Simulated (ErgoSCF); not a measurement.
# C8H18 (3-ethylhexane): PBE0/STO-3G

What is the energy difference between two shapes of C8H18 (3-ethylhexane) at PBE0/STO-3G? 

The calculation is run with ErgoSCF 3.8.

1 further run of the same task is left out (set aside as unsound or not needed).

### 1 The structure to begin with

C8H18: 26 atoms, total charge 0, spin state singlet. SMILES: `CCCC(CC)CC`. The shape is that of a PBE0-D4/def2-TZVP optimisation. This is one conformer, not always the lowest.

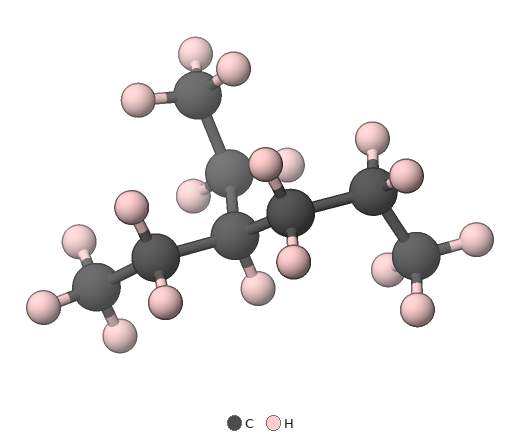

Viewed from a chosen angle; carbon dark grey, hydrogen pink.

### 2 A single-point energy at PBE0/STO-3G

input.xyz

```xyz
26

C      0.288200    -1.672200    -2.435900
C      0.651000    -1.959700    -0.988100
C     -0.289200    -1.318400     0.024700
C     -0.402300     0.205400    -0.033200
C     -1.406800     0.680800     1.016000
C     -1.690700     2.172900     0.995800
C      0.953500     0.908900     0.069900
C      1.702900     0.681600     1.373100
H      0.942000    -2.213800    -3.123300
H      0.373800    -0.608800    -2.672500
H     -0.741600    -1.973900    -2.649600
H      0.644900    -3.042500    -0.824500
H      1.680800    -1.638600    -0.798100
H     -1.293700    -1.737300    -0.114000
H      0.017400    -1.615800     1.034100
H     -0.819100     0.474100    -1.013200
H     -1.060700     0.385100     2.013200
H     -2.343600     0.135000     0.856600
H     -2.490700     2.429900     1.694000
H     -2.002500     2.501400    -0.000200
H     -0.813500     2.760600     1.276400
H      1.582000     0.586700    -0.766500
H      0.805400     1.983000    -0.077800
H      1.135800     1.040200     2.235800
H      1.918900    -0.376700     1.538900
H      2.657800     1.212100     1.368100
```

input.ego

```
# PBE0 on C8H18
set_nthreads(1)
molecule "input.xyz"
basis = "STO-3G"
charge = 0
XC.type = "Turbo"
use_6_d_functions = 1
scf.max_number_of_iterations = 80
scf.output_mulliken_pop = 1
tmpdir = "."
run "PBE0"
```

The basis set STO-3G is read from a file made from the Basis Set Exchange's data (not shown).

The run is started by

```bash
$ ergo input.ego
```

Log:

```text
[...]
INMA  use_6_d_functions := 1
[...]
INSC Energy   1 =       -240.93538348352
[...]
INDE PURIFICATION CONVERGED after 22 iterations
[...]
INDE PURIFICATION CONVERGED after 19 iterations
[...]
INDE PURIFICATION CONVERGED after 18 iterations
[...]
INDE PURIFICATION CONVERGED after 18 iterations
[...]
INDE E(LUMO) - E(HOMO) <=          0.69433594831 =         18.89384376421 eV
[...]
INSC Energy  11 =       -311.61249950319  ( diff     -0.000000000000796 )
[...]
RESC CONVERGED after  11 iterations.
RESC FINAL ENERGY:       -311.61249950319
[...]
INSC SCF: dipole_moment_x [atomic units] =      -0.01079226
INSC SCF: dipole_moment_y [atomic units] =      -0.01399711
INSC SCF: dipole_moment_z [atomic units] =      -0.00839692
[...]
```

It took 19 s on 1 thread of Intel Xeon 6975P-C (Granite Rapids), shared host; peak memory 0.26 GiB.

### 3 The distorted shape

mol.xyz

```xyz
26

C      0.379761    -1.698545    -2.421295
C      0.712853    -1.943648    -1.006912
C     -0.314766    -1.314622     0.080971
C     -0.478549     0.193297    -0.005059
C     -1.413706     0.639052     0.947474
C     -1.695800     2.181184     0.922848
C      0.934664     0.898611     0.000991
C      1.726373     0.666567     1.401359
H      0.998311    -2.281114    -3.168293
H      0.410173    -0.750875    -2.662603
H     -0.699116    -1.875366    -2.732113
H      0.633642    -3.050376    -0.867561
H      1.714794    -1.662973    -0.789230
H     -1.311244    -1.702205    -0.098660
H      0.015726    -1.552773     1.142334
H     -0.766953     0.593199    -0.986845
H     -1.096493     0.368436     2.012111
H     -2.294485     0.159012     0.850479
H     -2.523585     2.370049     1.645520
H     -1.993200     2.499375    -0.014927
H     -0.767878     2.743492     1.216376
H      1.515799     0.630766    -0.832515
H      0.812480     1.947067    -0.133988
H      1.132795     0.976956     2.235635
H      1.964872    -0.311694     1.588867
H      2.683950     1.240297     1.403671
```

input.ego

```
set_nthreads(1)
molecule "mol.xyz"
basis = "STO-3G"
scf.output_mulliken_pop = 1
use_6_d_functions = 1
spin_polarization = 0
scf.max_number_of_iterations = 80
tmpdir = "."
charge = 0
XC.type = "Turbo"
run "PBE0"
```

The basis set STO-3G is read from a file made from the Basis Set Exchange's data (not shown).

The run is started by

```bash
$ ergo < input.ego
```

Log:

```text
[...]
INMA  use_6_d_functions := 1
[...]
INSC Energy   1 =       -241.01684212691
[...]
INDE PURIFICATION CONVERGED after 23 iterations
[...]
INDE PURIFICATION CONVERGED after 21 iterations
[...]
INDE PURIFICATION CONVERGED after 18 iterations
[...]
INDE PURIFICATION CONVERGED after 18 iterations
[...]
INDE E(LUMO) - E(HOMO) <=          0.68665843501 =         18.68492798333 eV
[...]
INSC Energy  11 =       -311.53071879482  ( diff     -0.000000000011823 )
[...]
RESC CONVERGED after  11 iterations.
RESC FINAL ENERGY:       -311.53071879482
[...]
INSC SCF: dipole_moment_x [atomic units] =      -0.07289200
INSC SCF: dipole_moment_y [atomic units] =      -0.00060267
INSC SCF: dipole_moment_z [atomic units] =      -0.04391421
[...]
```

It took 19 s on 1 thread of Intel Xeon 6975P-C (Granite Rapids), shared host; peak memory 0.26 GiB.

### 4 Outcome

At PBE0/STO-3G:

| quantity | value |
| --- | --- |
| first shape: total energy | -311.61250 Eh |
| first shape: dipole moment | 0.05 D |
| distorted shape: total energy | -311.53072 Eh |
| distorted shape: dipole moment | 0.22 D |
| energy change with the atoms displaced | 2.225 eV |

With the atoms displaced the energy rises by 2.23 eV (215 kJ/mol). The first shape isn't relaxed at this level, so the change isn't measured from a minimum. The minimal basis adds a large error of its own. Mulliken charges (first shape) run from -0.24 on C8 to +0.08 on H19; they depend strongly on the basis. Mulliken charges (distorted shape) run from -0.26 on C1 to +0.10 on H10.
